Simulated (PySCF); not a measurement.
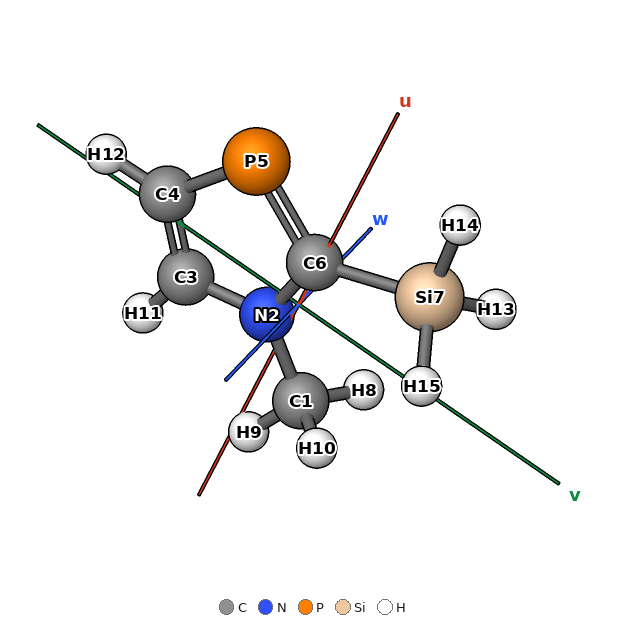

The lines u, v and w are the principal axes of the static dipole polarisability. The computed structure is the end point of a GFN2-xTB optimisation. No frequency run is at hand to confirm it as a minimum. Level of theory: CAM-B3LYP/def2-SVPD (PySCF 2.14.0).

Along which axis is the molecule most polarisable, and along which least?

Most along v (close to the long direction C4···Si7), least along w.

Give the three principal values.

u 113.5, v 126.1, w 73.0 bohr³; mean 104.2, anisotropy 48.0 bohr³.

The geometry is semi-empirical. Around P, Si such bond lengths and angles can be off by a tenth of an ångström or more and by several degrees, and values that hang on the shape move with them.

Cost: the TDDFT CAM-B3LYP/def2-SVPD run behind this (15 atoms in its input) needed 50 s on one thread of Arm Neoverse V1, with a peak memory of 0.97 GiB. The host was shared with other jobs, which can slow a run.
